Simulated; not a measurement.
**What a change does: single-point calculation on Cd2SO**

System: Cd2SO (P4/mmm, 4 atoms in the cell).
Method of the first run: independent-particle optics of r2SCAN bands, plane waves, PAW, no spin polarisation.

The structure was built on a prototype by a generator; it need not be a known phase. The geometry comes from this level: r2SCAN. Text and figures count atoms from 1; the logs count them from 0 in places.

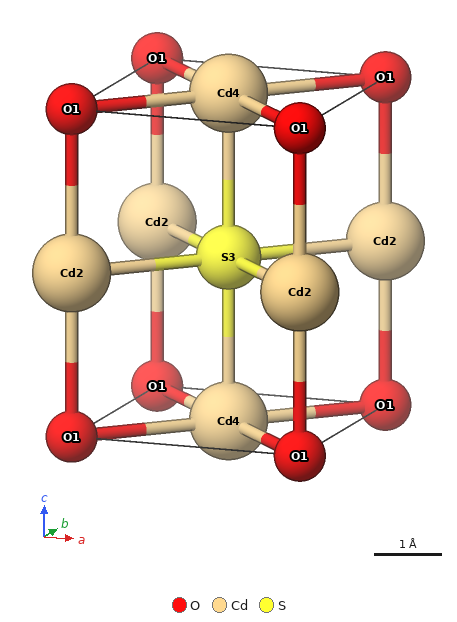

Figure 1. The structure as given in the input (ball-and-stick view of the cell of the calculation, seen slightly off an axis; atoms are numbered from 1 in the order of the input).

The input, the first run:
```yaml
crystal:
  lattice:
    - [3.6508322947, 0.0, 0.0]
    - [0.0, 3.6508322947, 0.0]
    - [0.0, 0.0, 5.032876978]
  atoms:
    - { symbol: O, position: [0.0, 0.0, 0.0] }
    - { symbol: Cd, position: [0.0, 0.0, 0.5] }
    - { symbol: S, position: [0.5, 0.5, 0.5] }
    - { symbol: Cd, position: [0.5, 0.5, 0.0] }
kpoints:
  mp_grid: { grid: [6, 6, 4] }
hamiltonian:
  xc: r2scan
scf:
  occupations: { method: fermi_dirac, width: 0.02 }
output:
  optics:
    e_range: [0, 12]
    de: 0.05
    sigma: 0.1
    bands: { spectra_wanted_up_to: 12 }
```

Launched with:
```bash
dft run input.yaml --threads 4 --pin off --max-ram 3686MiB --backend cpu --events-out ev --progress --plain --runs-dir out
```

Hardware: 4 threads of Arm Neoverse N1, 98 GiB of memory available, shared host.

Output, shortened to warnings, some set-up lines, iterations and results (the first run):
```
Basis set: ecut = 500 eV, 1707 PW (Γ), exchange–correlation on 108×108×160 points (64 copies of the dense FFT grid, shifted against one another)
Symmetry: 16 space group operations
k-points: 30 of 144
Initial density: superposition of atomic densities (neutral atoms: chi_scale 0, normalization atom), corrected by the library's trained network
[...]
SCF iter   1: F=—  HF=-18011.313999 eV  |F-HF|=—  |Δ(HF+E_count)|=         —  Δρ=1.16e-2  dr2=1.02e-1  dr2_τ=6.74e-2  ethr=1.77e-3  ⟨swp⟩=6.2  Hψ=3926  notcnv=0
SCF iter   2: F=—  HF=-18011.333379 eV  |F-HF|=—  |Δ(HF+E_count)|=   1.94e-2  Δρ=6.83e-3  dr2=1.34e-2  dr2_τ=5.47e-3  ethr=1.96e-4  ⟨swp⟩=2.1  Hψ=1875  notcnv=0  defer=47
SCF iter   3: F=—  HF=-18011.334039 eV  |F-HF|=—  |Δ(HF+E_count)|=   6.60e-4  Δρ=3.21e-3  dr2=5.23e-3  dr2_τ=5.51e-4  ethr=2.58e-5  ⟨swp⟩=2.0  Hψ=1586  notcnv=0  defer=47
SCF iter   4: F=—  HF=-18011.334226 eV  |F-HF|=—  |Δ(HF+E_count)|=   1.88e-4  Δρ=5.35e-4  dr2=1.23e-4  dr2_τ=2.30e-5  ethr=1.01e-5  ⟨swp⟩=2.0  Hψ=1225  notcnv=0  defer=47
SCF iter   5: F=—  HF=-18011.334259 eV  |F-HF|=—  |Δ(HF+E_count)|=   3.26e-5  Δρ=1.50e-4  dr2=1.12e-5  dr2_τ=1.04e-6  ethr=2.36e-7  ⟨swp⟩=2.0  Hψ=1450  notcnv=0  defer=47
SCF iter   6: F=—  HF=-18011.334241 eV  |F-HF|=—  |Δ(HF+E_count)|=   1.76e-5  Δρ=1.99e-5  dr2=2.85e-7  dr2_τ=2.26e-8  ethr=2.16e-8  ⟨swp⟩=2.0  Hψ=1453  notcnv=0  defer=47
SCF iter   7: F=—  HF=-18011.334272 eV  |F-HF|=—  |Δ(HF+E_count)|=   3.14e-5  Δρ=7.11e-6  dr2=3.61e-8  dr2_τ=1.62e-9  ethr=5.49e-10  ⟨swp⟩=2.0  Hψ=1455  notcnv=0  defer=47
SCF iter   8: F=—  HF=-18011.334272 eV  |F-HF|=—  |Δ(HF+E_count)|=   3.01e-9  Δρ=1.51e-6  dr2=1.96e-9  dr2_τ=2.47e-10  ethr=6.94e-11  ⟨swp⟩=2.0  Hψ=1453  notcnv=0  defer=47
SCF iter   9: F=—  HF=-18011.334272 eV  |F-HF|=—  |Δ(HF+E_count)|=  1.13e-10  Δρ=5.38e-7  dr2=1.94e-10  dr2_τ=1.03e-11  ethr=3.76e-12  ⟨swp⟩=2.1  Hψ=1322  notcnv=0  defer=47
SCF iter  10: F=-18011.334272 eV  HF=-18011.334272 eV  |F-HF|=7.28e-12  |Δ(HF+E_count)|=  3.64e-12  Δρ=1.34e-7  dr2=8.45e-12  dr2_τ=6.48e-13  ethr=1.00e-12  ⟨swp⟩=6.2  …
SCF 1 converged in 10 iterations: F = -18011.334272 eV  dr2 = 8.45e-12
NSCF: frozen V_eff on 30 k-points
Optics k sum: 0 of 30 k-points
Optics k sum: 2 of 30 k-points
Optics k sum: 3 of 30 k-points
Optics k sum: 5 of 30 k-points
Optics k sum: 6 of 30 k-points
Optics k sum: 8 of 30 k-points
Optics k sum: 9 of 30 k-points
Optics k sum: 11 of 30 k-points
Optics k sum: 12 of 30 k-points
Optics k sum: 14 of 30 k-points
Optics k sum: 15 of 30 k-points
Optics k sum: 17 of 30 k-points
Optics k sum: 18 of 30 k-points
Optics k sum: 20 of 30 k-points
Optics k sum: 21 of 30 k-points
Optics k sum: 23 of 30 k-points
Optics k sum: 24 of 30 k-points
Optics k sum: 26 of 30 k-points
Optics k sum: 27 of 30 k-points
Optics k sum: 29 of 30 k-points
Optics k sum: 30 of 30 k-points
Optics k sum: 0 of 30 k-points
Optics k sum: 2 of 30 k-points
Optics k sum: 3 of 30 k-points
Optics k sum: 5 of 30 k-points
Optics k sum: 6 of 30 k-points
Optics k sum: 8 of 30 k-points
Optics k sum: 9 of 30 k-points
Optics k sum: 11 of 30 k-points
Optics k sum: 12 of 30 k-points
Optics k sum: 14 of 30 k-points
Optics k sum: 15 of 30 k-points
Optics k sum: 17 of 30 k-points
Optics k sum: 18 of 30 k-points
Optics k sum: 20 of 30 k-points
Optics k sum: 21 of 30 k-points
Optics k sum: 23 of 30 k-points
Optics k sum: 24 of 30 k-points
Optics k sum: 26 of 30 k-points
Optics k sum: 27 of 30 k-points
Optics k sum: 29 of 30 k-points
Optics k sum: 30 of 30 k-points
[...]
```

The second run used a changed input.

The two runs side by side:

| quantity | the first run | the second run |
| --- | --- | --- |
| outcome | converged | converged |
| free energy per atom (eV) | −4502.8336 | −4494.5791 |
| gap on the mesh (eV) | 0.61 | 0.08 |
| SCF iterations | 10 | 10 |
| irreducible k-points | 30 | 30 |
| plane waves at Γ | 1707 | 1297 |
| wall time (shared host) | 47 s | 60 s |

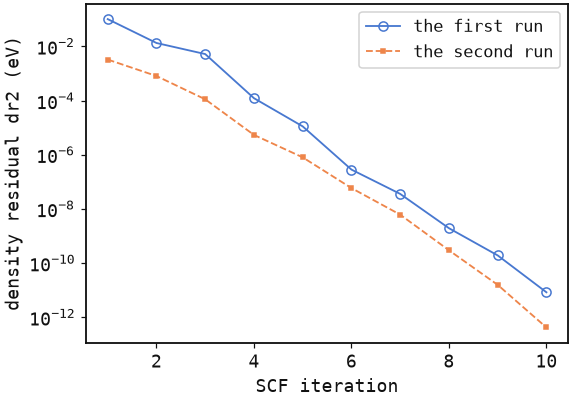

Figure 2. Convergence of the two runs: density residual dr2 against the SCF iteration. The first run takes 10 iterations in all, and the second run takes 10.

What was changed in the input?

The change (lines with − go, lines with + come):
```diff
-  xc: r2scan
+  xc: pbe
```

The total energies belong to different methods, so their difference says nothing on which is more stable or more accurate. The gap on the mesh goes from 0.61 to 0.08 eV. The functional changes from r2SCAN to PBE. The number of SCF iterations is the same. The default cutoff goes from 500 to 420 eV with the change. The plane waves at Γ go from 1707 to 1297.

Output, shortened to warnings, some set-up lines, iterations and results (the second run):
```
WARN: output.optics: on 2 of the rows wanted, those up to 12.000 eV, the energy-loss function is not bounded in the bands left out, and is left empty along some axis. In full: what the bands over the 48 summed would add to eps1, eps2 and the energy-loss function is held between a lower and an upper bound (8 Lanczos steps). eps1, eps2 and their loss function (loss_summed_bands) are given on every …
Basis set: ecut = 420 eV, 1297 PW (Γ)
Symmetry: 16 space group operations
k-points: 30 of 144
Initial density: superposition of atomic densities (neutral atoms: chi_scale 0, normalization atom), corrected by the library's trained network
[...]
SCF iter   1: F=—  HF=-17978.316057 eV  |F-HF|=—  |Δ(HF+E_count)|=         —  Δρ=1.82e-3  dr2=3.28e-3  ethr=1.77e-3  ⟨swp⟩=6.0  Hψ=3834  notcnv=0
SCF iter   2: F=—  HF=-17978.316582 eV  |F-HF|=—  |Δ(HF+E_count)|=   5.25e-4  Δρ=7.63e-4  dr2=8.09e-4  ethr=6.31e-6  ⟨swp⟩=2.1  Hψ=1692  notcnv=0  defer=20
SCF iter   3: F=—  HF=-17978.316509 eV  |F-HF|=—  |Δ(HF+E_count)|=   7.29e-5  Δρ=2.68e-4  dr2=1.12e-4  ethr=1.56e-6  ⟨swp⟩=1.8  Hψ=988  notcnv=0  defer=20
SCF iter   4: F=—  HF=-17978.316477 eV  |F-HF|=—  |Δ(HF+E_count)|=   3.17e-5  Δρ=6.54e-5  dr2=5.42e-6  ethr=2.15e-7  ⟨swp⟩=2.2  Hψ=1178  notcnv=0  defer=20
SCF iter   5: F=—  HF=-17978.316482 eV  |F-HF|=—  |Δ(HF+E_count)|=   4.12e-6  Δρ=3.74e-5  dr2=8.06e-7  ethr=1.04e-8  ⟨swp⟩=2.0  Hψ=1406  notcnv=0  defer=20
SCF iter   6: F=—  HF=-17978.316488 eV  |F-HF|=—  |Δ(HF+E_count)|=   6.03e-6  Δρ=9.17e-6  dr2=5.92e-8  ethr=1.55e-9  ⟨swp⟩=2.0  Hψ=1616  notcnv=0  defer=20
SCF iter   7: F=—  HF=-17978.316488 eV  |F-HF|=—  |Δ(HF+E_count)|=   1.36e-8  Δρ=3.76e-6  dr2=6.19e-9  ethr=1.14e-10  ⟨swp⟩=2.0  Hψ=1441  notcnv=0  defer=20
SCF iter   8: F=—  HF=-17978.316488 eV  |F-HF|=—  |Δ(HF+E_count)|=   1.56e-9  Δρ=7.97e-7  dr2=3.00e-10  ethr=1.19e-11  ⟨swp⟩=2.0  Hψ=1474  notcnv=0  defer=20
SCF iter   9: F=—  HF=-17978.316488 eV  |F-HF|=—  |Δ(HF+E_count)|=  1.09e-10  Δρ=1.51e-7  dr2=1.59e-11  ethr=1.00e-12  ⟨swp⟩=2.0  Hψ=1382  notcnv=0  defer=20
SCF iter  10: F=-17978.316488 eV  HF=-17978.316488 eV  |F-HF|=0.00e0  |Δ(HF+E_count)|=  3.64e-12  Δρ=2.66e-8  dr2=4.25e-13  ethr=1.00e-12  ⟨swp⟩=5.5  Hψ=2590  notcnv=0
SCF 1 converged in 10 iterations: F = -17978.316488 eV  dr2 = 4.25e-13
NSCF: frozen V_eff on 30 k-points
Optics k sum: 0 of 30 k-points
Optics k sum: 2 of 30 k-points
Optics k sum: 3 of 30 k-points
Optics k sum: 5 of 30 k-points
Optics k sum: 6 of 30 k-points
Optics k sum: 8 of 30 k-points
Optics k sum: 9 of 30 k-points
Optics k sum: 11 of 30 k-points
Optics k sum: 12 of 30 k-points
Optics k sum: 14 of 30 k-points
Optics k sum: 15 of 30 k-points
Optics k sum: 17 of 30 k-points
Optics k sum: 18 of 30 k-points
Optics k sum: 20 of 30 k-points
Optics k sum: 21 of 30 k-points
Optics k sum: 23 of 30 k-points
Optics k sum: 24 of 30 k-points
Optics k sum: 26 of 30 k-points
Optics k sum: 27 of 30 k-points
Optics k sum: 29 of 30 k-points
Optics k sum: 30 of 30 k-points
Optics k sum: 0 of 30 k-points
Optics k sum: 2 of 30 k-points
Optics k sum: 3 of 30 k-points
Optics k sum: 5 of 30 k-points
Optics k sum: 6 of 30 k-points
Optics k sum: 8 of 30 k-points
Optics k sum: 9 of 30 k-points
Optics k sum: 11 of 30 k-points
Optics k sum: 12 of 30 k-points
Optics k sum: 14 of 30 k-points
Optics k sum: 15 of 30 k-points
Optics k sum: 17 of 30 k-points
Optics k sum: 18 of 30 k-points
Optics k sum: 20 of 30 k-points
Optics k sum: 21 of 30 k-points
Optics k sum: 23 of 30 k-points
Optics k sum: 24 of 30 k-points
Optics k sum: 26 of 30 k-points
Optics k sum: 27 of 30 k-points
Optics k sum: 29 of 30 k-points
Optics k sum: 30 of 30 k-points
Optics k sum: 0 of 30 k-points
Optics k sum: 2 of 30 k-points
Optics k sum: 3 of 30 k-points
Optics k sum: 5 of 30 k-points
Optics k sum: 6 of 30 k-points
Optics k sum: 8 of 30 k-points
Optics k sum: 9 of 30 k-points
Optics k sum: 11 of 30 k-points
Optics k sum: 12 of 30 k-points
Optics k sum: 14 of 30 k-points
Optics k sum: 15 of 30 k-points
Optics k sum: 17 of 30 k-points
Optics k sum: 18 of 30 k-points
Optics k sum: 20 of 30 k-points
Optics k sum: 21 of 30 k-points
Optics k sum: 23 of 30 k-points
Optics k sum: 24 of 30 k-points
Optics k sum: 26 of 30 k-points
Optics k sum: 27 of 30 k-points
Optics k sum: 29 of 30 k-points
Optics k sum: 30 of 30 k-points
Optics k sum: 0 of 30 k-points
Optics k sum: 2 of 30 k-points
Optics k sum: 3 of 30 k-points
Optics k sum: 5 of 30 k-points
Optics k sum: 6 of 30 k-points
Optics k sum: 8 of 30 k-points
Optics k sum: 9 of 30 k-points
Optics k sum: 11 of 30 k-points
Optics k sum: 12 of 30 k-points
Optics k sum: 14 of 30 k-points
Optics k sum: 15 of 30 k-points
Optics k sum: 17 of 30 k-points
Optics k sum: 18 of 30 k-points
Optics k sum: 20 of 30 k-points
Optics k sum: 21 of 30 k-points
Optics k sum: 23 of 30 k-points
Optics k sum: 24 of 30 k-points
Optics k sum: 26 of 30 k-points
Optics k sum: 27 of 30 k-points
Optics k sum: 29 of 30 k-points
Optics k sum: 30 of 30 k-points
[...]
```

For the second run: Warnings: the optical spectrum is taken on partly filled bands.
